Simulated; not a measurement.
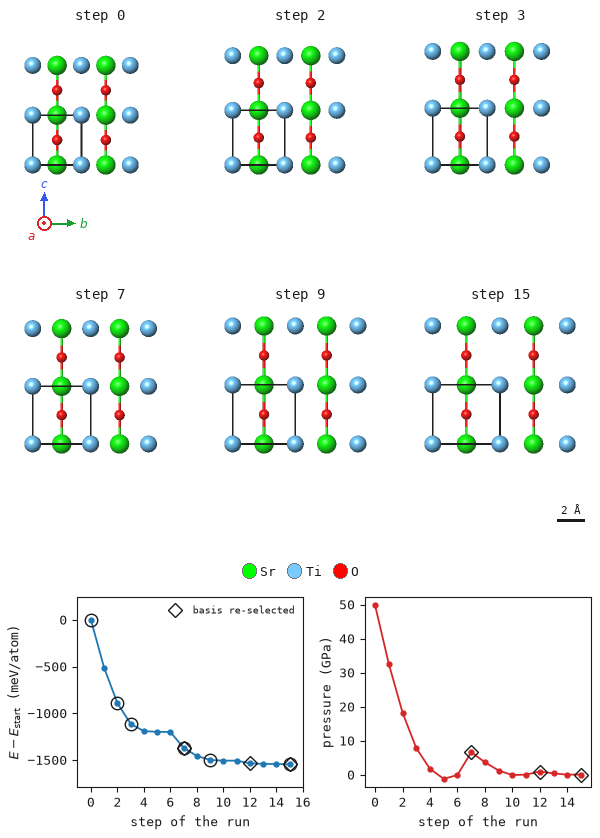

Frames of a relaxation of crystalline SrTiO (a generated structure, set up in P4/mmm) (coarse preliminary run), marked on the history of the run. The picture is a ball-and-stick view of the cell of the calculation, repeated 1 × 2 × 2 with one cell outlined, seen along the a axis.

Theory: DFT PBE, scalar-relativistic, plane waves, PAW. Settings: plane-wave cutoff 420 eV; k-point mesh 6 × 6 × 6; occupations gaussian; smearing width 0.1 eV; collinear spin; cell and atoms relaxed; force threshold 0.04 eV/Å; at most 70 steps.

Describe the path.

Answer. After 12 accepted moves (15 points after the start) the energy has fallen by 1546 meV per atom. All forces vanish by symmetry, so only the cell relaxes. Pressure: 49.75 GPa at the start and 0.07 GPa at the end. The SCF was repeated 3 times at an unchanged geometry on a basis and grid sized afresh for the cell, which shifted the energy by 170 meV per atom at most. No atom moves by more than 0.005 Å relative to the cell. The drawn cell changes as follows: a = b 3.663 → 5.053 Å (+37.9 %), c 3.739 → 4.435 Å (+18.6 %); the volume changes by +125.7 %. Near-neighbour distances that change, for instance: Sr–Ti 2.590 → 3.573 Å, O–Sr 1.869 → 2.218 Å. The space group stays P4/mmm (No. 123). Energy changes below include the shifts from bases selected anew. From step 0 to 2: volume +25.0 %, energy −891 meV per atom. From step 2 to 3: volume +13.7 %, energy −221 meV per atom. From step 3 to 7: volume +14.9 %, energy −258 meV per atom. From step 7 to 9: volume +19.7 %, energy −129 meV per atom. From step 9 to 15: volume +15.5 %, energy −47.4 meV per atom.

| step | E − E(0), meV/atom | pressure, GPa | volume, Å³/atom | note |
| --- | --- | --- | --- | --- |
| 0 | 0.00 | 49.75 | 16.726 |  |
| 1 | -514.46 | 32.57 | 18.509 |  |
| 2 | -891.11 | 18.25 | 20.914 |  |
| 3 | -1111.91 | 7.84 | 23.770 |  |
| 4 | -1190.78 | 1.73 | 26.394 |  |
| 5 | -1197.78 | -1.17 | 27.745 |  |
| 6 | -1199.66 | -0.07 | 27.314 |  |
| 7 | -1369.53 | 6.63 | 27.314 | same geometry, new basis |
| 8 | -1455.76 | 3.69 | 29.956 |  |
| 9 | -1498.60 | 1.25 | 32.697 |  |
| 10 | -1506.31 | -0.07 | 34.678 |  |
| 11 | -1506.36 | 0.04 | 34.762 |  |
| 12 | -1534.70 | 0.96 | 34.762 | same geometry, new basis |
| 13 | -1541.10 | 0.43 | 36.254 |  |
| 14 | -1542.26 | 0.04 | 37.753 |  |
| 15 | -1545.95 | 0.07 | 37.753 | same geometry, new basis |

Cost: the PBE cell relaxation behind this (3 atoms in its input) needed 2.6 min of wall time on one thread of Arm Neoverse V2, with a peak memory of 0.45 GiB. The command was `dft run input.yaml --threads 1 --pin off --max-ram 2560MiB --backend cpu --events-out ev --progress --plain --runs-dir out`. The host was shared with other jobs. The program was a development build.
